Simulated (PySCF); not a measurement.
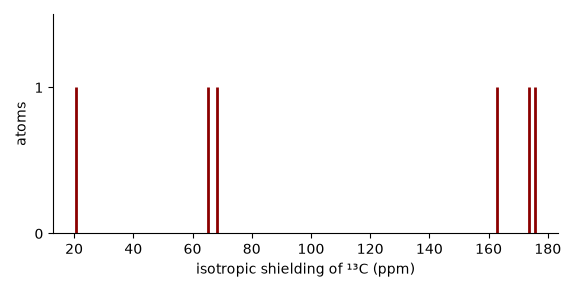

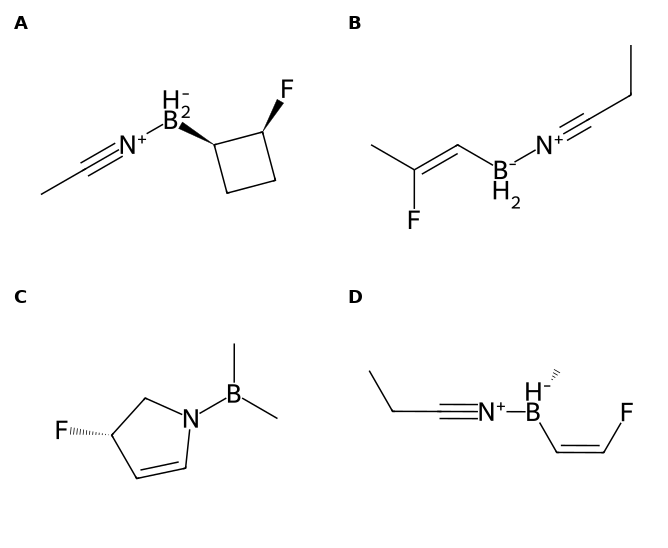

The sticks are computed shieldings of one of the molecules, for one fixed geometry (GFN2-xTB) with near-equal lines merged to their mean. Low shielding means a high chemical shift. Method: GIAO PBE0/pcSseg-1 NMR shielding, non-relativistic, gas phase (PySCF 2.14.0).

### Match the spectrum to a structure.

B, `CCC#[N+][BH2-]/C=C(/C)F`. Its 6 C atoms give lines at 20.7, 65.3, 68.2, 163.0, 173.7, 175.5 ppm.

The geometry is semi-empirical. Around B such bond lengths and angles can be off by a tenth of an ångström or more and by several degrees, and values that hang on the shape move with them.

Timing: 4 timed runs behind this (PBE0/pcSseg-1 NMR shielding; inputs of 20 atoms) needed 70 to 86 s of wall time each, on one thread of Arm Neoverse N1. The hosts were shared, so the times are rough.
